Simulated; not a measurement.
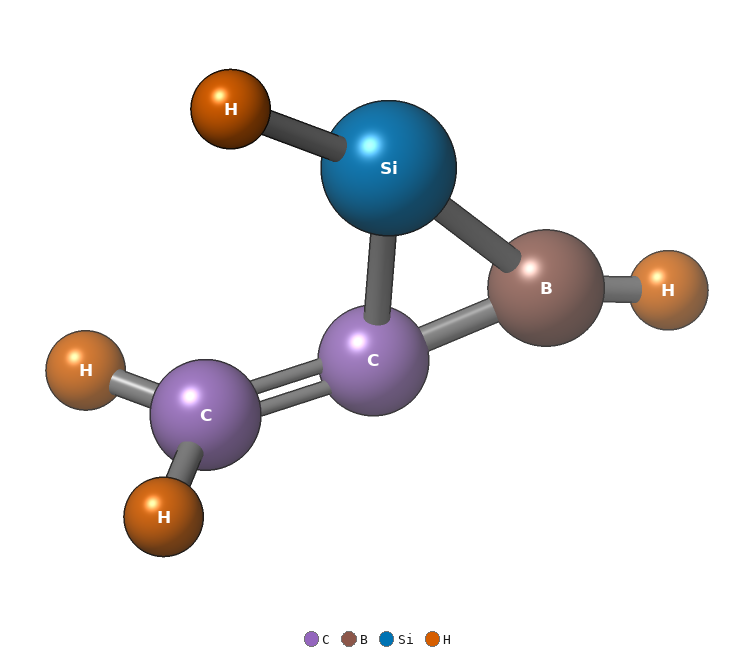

Figure made from data computed with an electronic-structure code.

Orthographic view. Depth is shown by fading: the farther an atom, the more it takes the colour of the background. Charge +1, singlet. Geometry: atoms displaced at random (about 0.06 Å) from a stationary point of PBE0-D4.

> Write the InChI string.

InChI=1S/C2H4BSi/c1-2-3-4-2/h3-4H,1H2/q+1

Time and hardware: the PBE-D4/def2-TZVPP run behind this (8 atoms in its input) took 1.2 s of wall time on 2 threads (processor not recorded). The program was a development build.
